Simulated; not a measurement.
## Geometry relaxation of GaH3

The run: geometry relaxation of GaH3. Method and program: RKS B3LYP-D4/def2-SVP.

The input holds or restrains some coordinates. It belongs to a series of runs on one base structure; here: pulled along the bonds that form and break, towards end B. Figures and captions count atoms from 1; the log counts them from 0 in places.

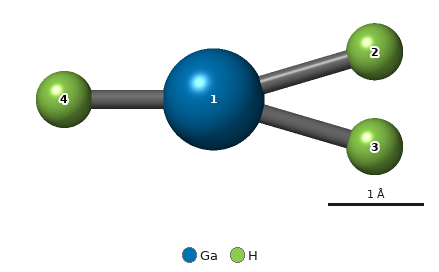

Figure 1. The starting structure (ball-and-stick view, seen at a tilt; atoms are numbered from 1 in the order of the input). Sticks mark near contacts.

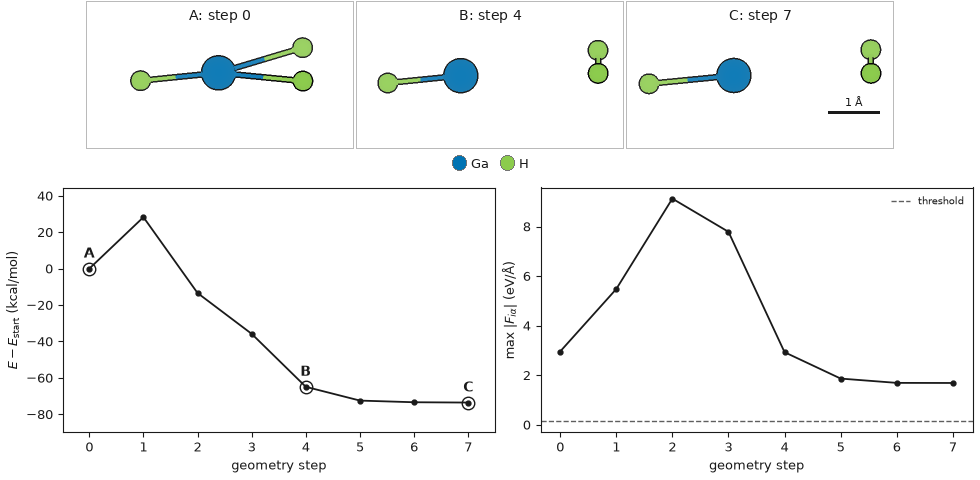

Figure 2. Frames of the restrained relaxation (ball-and-stick view, seen at a tilt) above the curves, on which the letters mark them (the first geometry is step 0 here and step 1 in the log).

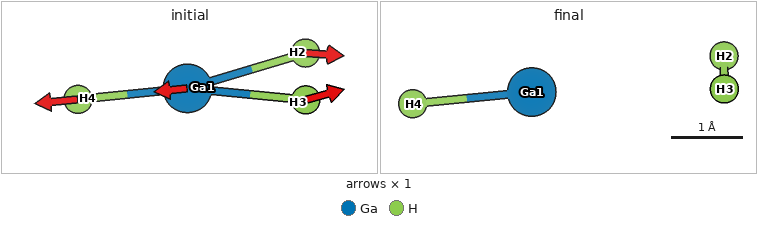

Figure 3. Before (left) and after (right) the restrained relaxation, at one scale (ball-and-stick view, seen at a tilt). The red arrows give the displacements, at true length. The energy falls by 73.6 kcal/mol in 7 geometry steps. The largest force component goes from 3 to 1.7 eV/Å. H4 moves most after the best rigid fit: 0.64 Å. Largest moves by element: H 0.64 Å, Ga 0.50 Å. Distances before and after: Ga1–H2 1.770 → 2.784 Å, H2–H3 1.010 → 0.713 Å, Ga1–H4 1.570 → 1.708 Å. New bonds form: H2–H3 (1.01 → 0.71 Å). Bonds break: Ga1–H2 (1.77 → 2.78 Å), Ga1–H3 (1.77 → 2.78 Å). (Atoms are counted from 1 in the order of the input.)

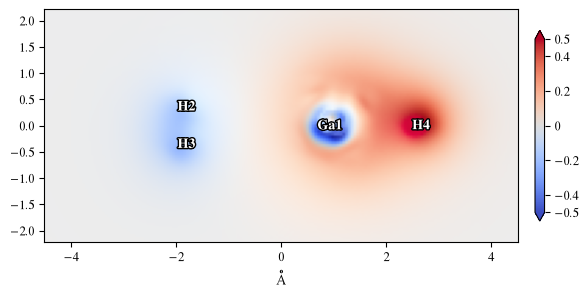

Figure 4. One frontier orbital on the molecular plane (values in Å⁻³ᐟ²; the overall sign is arbitrary). The HOMO−1, at −10.26 eV. It lies mainly on Ga1 (70 %) and H4 (25 %); it is symmetric in the molecular plane (σ or in-plane lone-pair type).

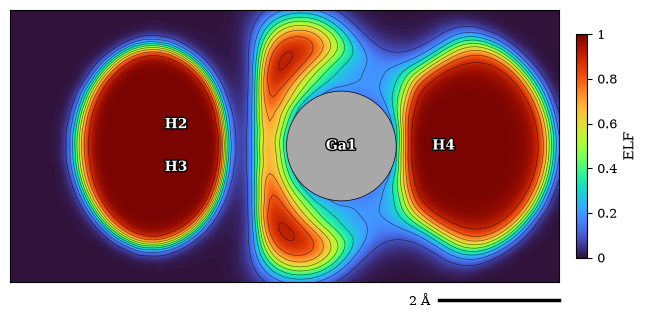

Figure 5. Electron localisation function on the molecular plane. Grey discs, where drawn, cover atomic cores. The section cuts through Ga and H sites. Ga–H (1.71 Å): the ELF climbs to about 1 towards the hydrogen, as it does in any bond to H.

These pictures come from the run below.

**Input file**
```yaml
crystal:
  periodic: [false, false, false]
  atoms:
    - { symbol: Ga, position_ang: [0.0, 0.0, 0.0] }
    - { symbol: H, position_ang: [1.2166, 0.0, 1.2856] }
    - { symbol: H, position_ang: [1.7216, 0.0, 0.4109] }
    - { symbol: H, position_ang: [-1.3596, 0.0, -0.785] }
basis:
  gaussian: { orbitals: def2-SVP }
hamiltonian:
  xc: b3lyp
  dispersion: d4
relax:
  f_tol: 0.15
  max_steps: 25
  restrain:
    - { distance: [1, 2], at: 0.66, k: 30.0 }
    - { distance: [0, 1], at: 2.77, k: 30.0 }
    - { distance: [0, 2], at: 2.77, k: 30.0 }
output:
  orbitals: {}
```

Command:
```bash
dft run input.yaml --threads 1 --pin off --max-ram 2048MiB --backend cpu --events-out ev --progress --plain --runs-dir out
```

**The program's output**
```
The last accepted step is kept in [file] (removed where the run ends without a failure and the disk answers)
Engine: dft, aarch64-unknown-linux-gnu
Functional definition: B3LYP
  parameter a0 = 0.2
  parameter ax = 0.72
  parameter ac = 0.81
  exchange = (1 - a0 - ax)*slater_x + ax*b88_x + a0*exact_x
  correlation = (1 - ac)*vwn_rpa_c + ac*lyp_c
508 factors; integrals over basis functions are off by at most 3.1e-4 eV
mean field evaluation 1: about -52415.2995 eV, gradient 2.4e1 eV
mean field evaluation 2: about -52414.4429 eV, gradient 3.2e1 eV
mean field evaluation 4: about -52416.3817 eV, gradient 2.9e-1 eV
mean field evaluation 8: about -52416.3822 eV, gradient 2.3e-3 eV
mean field -52416.38223922 eV, -1926.2665181915 hartree, gradient 4.5e-5 eV, S^2 0.000000; 0 other end points of the search recorded, 0 dependent functions left out
the calculation of the forces begins
reference -52416.38243786 eV, -1926.2665254913 hartree; 17, 17 occupied and 30, 30 virtual orbitals, 508 factors
relax step   1: F+E_penalty+E_count = -52416.43754274 eV  Δ(F+E_penalty+E_count) = +0.000e0 eV  max|allowed force component| = 2.958e0 eV/Å  E_restraint = 31.83908563 eV  max|allowed force component, restraints' pulls added| = 4.784e1 eV/Å  Δτ_max = 0.0000 Å  (25 SCF iters, accepted)
  distance H 1 - H 2 = 1.0100 Å
  distance Ga 0 - H 1 = 1.7700 Å
  distance Ga 0 - H 2 = 1.7700 Å
these checks for a lower state are left out or cut short: starts, cluster_reference, orbital_swaps, neighbouring_geometries, increment
508 factors; integrals over basis functions are off by at most 3.5e-4 eV
mean field evaluation 16: about -52415.1173 eV, gradient 4.4e-1 eV
mean field -52415.12113316 eV, -1926.2201733985 hartree, gradient 2.1e-5 eV, S^2 0.000000; 0 other end points of the search recorded, 0 dependent functions left out
the calculation of the forces begins
reference -52415.12132733 eV, -1926.2201805340 hartree; 17, 17 occupied and 30, 30 virtual orbitals, 508 factors
relax step   2: F+E_penalty+E_count = -52415.21129895 eV  Δ(F+E_penalty+E_count) = +1.226e0 eV  max|allowed force component| = 5.478e0 eV/Å  E_restraint = 16.91302424 eV  max|allowed force component, restraints' pulls added| = 3.051e1 eV/Å  Δτ_max = 0.1952 Å  (36 SCF iters, accepted)
  distance H 1 - H 2 = 0.9904 Å
  distance Ga 0 - H 1 = 2.0565 Å
  distance Ga 0 - H 2 = 2.0564 Å
these checks for a lower state are left out or cut short: starts, cluster_reference, orbital_swaps, neighbouring_geometries, increment
508 factors; integrals over basis functions are off by at most 6.1e-4 eV
mean field evaluation 32: about -52416.9291 eV, gradient 7.5e-5 eV
mean field -52416.92912255 eV, -1926.2866157831 hartree, gradient 2.2e-5 eV, S^2 0.000000; 0 other end points of the search recorded, 0 dependent functions left out
the calculation of the forces begins
reference -52416.92932579 eV, -1926.2866232519 hartree; 17, 17 occupied and 30, 30 virtual orbitals, 508 factors
relax step   3: F+E_penalty+E_count = -52417.01862920 eV  Δ(F+E_penalty+E_count) = -1.807e0 eV  max|allowed force component| = 9.126e0 eV/Å  E_restraint = 5.64649759 eV  max|allowed force component, restraints' pulls added| = 1.523e1 eV/Å  Δτ_max = 0.1949 Å  (45 SCF iters, accepted)
  distance H 1 - H 2 = 0.8773 Å
  distance Ga 0 - H 1 = 2.3643 Å
  distance Ga 0 - H 2 = 2.3643 Å
these checks for a lower state are left out or cut short: starts, cluster_reference, orbital_swaps, neighbouring_geometries, increment
508 factors; integrals over basis functions are off by at most 5.5e-4 eV
mean field -52417.92920097 eV, -1926.3233679871 hartree, gradient 7.9e-6 eV, S^2 0.000000; 0 other end points of the search recorded, 0 dependent functions left out
the calculation of the forces begins
reference -52417.92939980 eV, -1926.3233752941 hartree; 17, 17 occupied and 30, 30 virtual orbitals, 508 factors
relax step   4: F+E_penalty+E_count = -52417.99065461 eV  Δ(F+E_penalty+E_count) = -9.720e-1 eV  max|allowed force component| = 7.787e0 eV/Å  E_restraint = 0.40318398 eV  max|allowed force component, restraints' pulls added| = 7.787e0 eV/Å  Δτ_max = 0.1914 Å  (25 SCF iters, accepted)
  distance H 1 - H 2 = 0.6735 Å
  distance Ga 0 - H 1 = 2.6545 Å
  distance Ga 0 - H 2 = 2.6545 Å
these checks for a lower state are left out or cut short: starts, cluster_reference, orbital_swaps, neighbouring_geometries, increment
508 factors; integrals over basis functions are off by at most 3.1e-4 eV
mean field -52419.19270832 eV, -1926.3698010257 hartree, gradient 1.5e-5 eV, S^2 0.000000; 0 other end points of the search recorded, 0 dependent functions left out
the calculation of the forces begins
reference -52419.19290866 eV, -1926.3698083883 hartree; 17, 17 occupied and 30, 30 virtual orbitals, 508 factors
relax step   5: F+E_penalty+E_count = -52419.25233631 eV  Δ(F+E_penalty+E_count) = -1.262e0 eV  max|allowed force component| = 2.929e0 eV/Å  E_restraint = 0.02978816 eV  max|allowed force component, restraints' pulls added| = 3.061e0 eV/Å  Δτ_max = 0.2000 Å  (24 SCF iters, accepted)
  distance H 1 - H 2 = 0.6972 Å
  distance Ga 0 - H 1 = 2.7874 Å
  distance Ga 0 - H 2 = 2.7874 Å
these checks for a lower state are left out or cut short: starts, cluster_reference, orbital_swaps, neighbouring_geometries, increment
508 factors; integrals over basis functions are off by at most 3.8e-4 eV
mean field -52419.52076838 eV, -1926.3818570107 hartree, gradient 8.2e-5 eV, S^2 0.000000; 0 other end points of the search recorded, 0 dependent functions left out
the calculation of the forces begins
reference -52419.52096894 eV, -1926.3818643812 hartree; 17, 17 occupied and 30, 30 virtual orbitals, 508 factors
relax step   6: F+E_penalty+E_count = -52419.58017701 eV  Δ(F+E_penalty+E_count) = -3.278e-1 eV  max|allowed force component| = 1.866e0 eV/Å  E_restraint = 0.05787613 eV  max|allowed force component, restraints' pulls added| = 1.588e0 eV/Å  Δτ_max = 0.1088 Å  (22 SCF iters, accepted)
  distance H 1 - H 2 = 0.7091 Å
  distance Ga 0 - H 1 = 2.7969 Å
  distance Ga 0 - H 2 = 2.7969 Å
these checks for a lower state are left out or cut short: starts, cluster_reference, orbital_swaps, neighbouring_geometries, increment
508 factors; integrals over basis functions are off by at most 4.0e-4 eV
mean field -52419.56010918 eV, -1926.3833027585 hartree, gradient 5.5e-5 eV, S^2 0.000000; 0 other end points of the search recorded, 0 dependent functions left out
the calculation of the forces begins
reference -52419.56030975 eV, -1926.3833101293 hartree; 17, 17 occupied and 30, 30 virtual orbitals, 508 factors
relax step   7: F+E_penalty+E_count = -52419.61971071 eV  Δ(F+E_penalty+E_count) = -3.953e-2 eV  max|allowed force component| = 1.692e0 eV/Å  E_restraint = 0.05007494 eV  max|allowed force component, restraints' pulls added| = 4.486e-1 eV/Å  Δτ_max = 0.0374 Å  (23 SCF iters, accepted)
  distance H 1 - H 2 = 0.7133 Å
  distance Ga 0 - H 1 = 2.7857 Å
  distance Ga 0 - H 2 = 2.7857 Å
these checks for a lower state are left out or cut short: starts, cluster_reference, orbital_swaps, neighbouring_geometries, increment
508 factors; integrals over basis functions are off by at most 4.1e-4 eV
mean field evaluation 64: about -52419.5673 eV, gradient 2.6e-2 eV
mean field -52419.56730714 eV, -1926.3835672784 hartree, gradient 5.1e-5 eV, S^2 0.000000; 0 other end points of the search recorded, 0 dependent functions left out
the calculation of the forces begins
reference -52419.56750783 eV, -1926.3835746538 hartree; 17, 17 occupied and 30, 30 virtual orbitals, 508 factors
relax step   8: F+E_penalty+E_count = -52419.62705740 eV  Δ(F+E_penalty+E_count) = -7.347e-3 eV  max|allowed force component| = 1.688e0 eV/Å  E_restraint = 0.04854690 eV  max|allowed force component, restraints' pulls added| = 5.157e-2 eV/Å  Δτ_max = 0.0306 Å  (23 SCF iters, accepted)
  distance H 1 - H 2 = 0.7134 Å
  distance Ga 0 - H 1 = 2.7838 Å
  distance Ga 0 - H 2 = 2.7838 Å
508 factors; integrals over basis functions are off by at most 4.1e-4 eV
mean field -52419.56730714 eV, -1926.3835672784 hartree, gradient 5.1e-5 eV, S^2 0.000000; 1 other end points of the search recorded, 0 dependent functions left out
the calculation of the forces begins
reference -52419.56750783 eV, -1926.3835746538 hartree; 17, 17 occupied and 30, 30 virtual orbitals, 508 factors
Total energy: -52419.62725809 eV, -1926.3857704353 hartree
Atom 0 at    -0.430246     0.002409    -0.250006 Å, force    -0.689338     0.002085    -0.399572 eV/Å
Atom 1 at     1.781355    -0.000443     1.440718 Å, force    -0.504204    -0.000651     1.688128 eV/Å
Atom 2 at     2.138436    -0.000443     0.823089 Å, force     1.210735    -0.000650    -1.279211 eV/Å
Atom 3 at    -1.910945    -0.001523    -1.102301 Å, force    -0.017193    -0.000784    -0.009345 eV/Å
Dipole moment:     0.205682    -0.000035     0.118740 e Å
```

**Trajectory as extended XYZ (Å, eV, eV/Å), 8 frames, from step=1 to step=8**
```
4
Properties=species:S:1:pos:R:3:forces:R:3 step=1 energy=-52416.43754
Ga    0.0000    0.0000    0.0000    1.9636   0.0000   1.1334
H     1.2166    0.0000    1.2856   -2.6180   0.0000   1.3810
H     1.7216    0.0000    0.4109   -0.1131   0.0000  -2.9577
H    -1.3596    0.0000   -0.7850    0.7674   0.0000   0.4433
4
Properties=species:S:1:pos:R:3:forces:R:3 step=2 energy=-52415.21130
Ga   -0.1691    0.0000   -0.0976    5.4780   0.0000   3.1602
H     1.3118    0.0000    1.3293   -1.9920   0.0000  -0.1470
H     1.8070    0.0000    0.4715   -1.1250   0.0000  -1.6514
H    -1.3711    0.0000   -0.7917   -2.3610   0.0000  -1.3618
4
Properties=species:S:1:pos:R:3:forces:R:3 step=3 energy=-52417.01863
Ga   -0.3378    0.0000   -0.1951    6.7100   0.0000   3.8729
H     1.4547    0.0000    1.3465    2.7423   0.0000  -1.9598
H     1.8934    0.0000    0.5867   -0.3264   0.0000   3.3549
H    -1.4317    0.0000   -0.8266   -9.1258   0.0000  -5.2680
4
Properties=species:S:1:pos:R:3:forces:R:3 step=4 energy=-52417.99066
Ga   -0.4659    0.0000   -0.2691    6.6823   0.0000   3.8572
H     1.6459    0.0000    1.3392   -1.3211   0.0000   3.5638
H     1.9827    0.0000    0.7560    2.4258   0.0000  -2.9259
H    -1.5842    0.0000   -0.9146   -7.7870   0.0000  -4.4952
4
Properties=species:S:1:pos:R:3:forces:R:3 step=5 energy=-52419.25234
Ga   -0.4846    0.0000   -0.2799    2.1656   0.0002   1.2501
H     1.7360    0.0000    1.4049   -0.8679   0.0000   2.3849
H     2.0846    0.0000    0.8011    1.6316   0.0000  -1.9439
H    -1.7574    0.0000   -1.0146   -2.9293  -0.0002  -1.6911
4
Properties=species:S:1:pos:R:3:forces:R:3 step=6 energy=-52419.58018
Ga   -0.4583    0.0002   -0.2648    0.2007   0.0004   0.1156
H     1.7670    0.0000    1.4296   -0.6032  -0.0001   1.8656
H     2.1216    0.0000    0.8156    1.3143  -0.0001  -1.4550
H    -1.8516   -0.0001   -1.0690   -0.9118  -0.0003  -0.5262
4
Properties=species:S:1:pos:R:3:forces:R:3 step=7 energy=-52419.61971
Ga   -0.4406    0.0011   -0.2551   -0.3625   0.0013  -0.2103
H     1.7733   -0.0002    1.4358   -0.5001  -0.0003   1.6919
H     2.1301   -0.0002    0.8182    1.2156  -0.0003  -1.2783
H    -1.8842   -0.0007   -1.0874   -0.3530  -0.0008  -0.2033
4
Properties=species:S:1:pos:R:3:forces:R:3 step=8 energy=-52419.62706
Ga   -0.4302    0.0024   -0.2500   -0.6893   0.0021  -0.3996
H     1.7814   -0.0004    1.4407   -0.5042  -0.0007   1.6881
H     2.1384   -0.0004    0.8231    1.2107  -0.0006  -1.2792
H    -1.9109   -0.0015   -1.1023   -0.0172  -0.0008  -0.0093
```

**Summary**

```csv
quantity,value
outcome,converged under the restraints of the input
total energy,−52419.6273 eV
mean-field energy,−52419.5675 eV
"largest force (length of the vector) at the end, held atoms and coordinates included",1.762 eV/Å
hardware,"1 thread of Arm Neoverse V2, 24 GiB of memory available, shared host"
wall time,7.7 s
peak memory,0.091 GiB
```
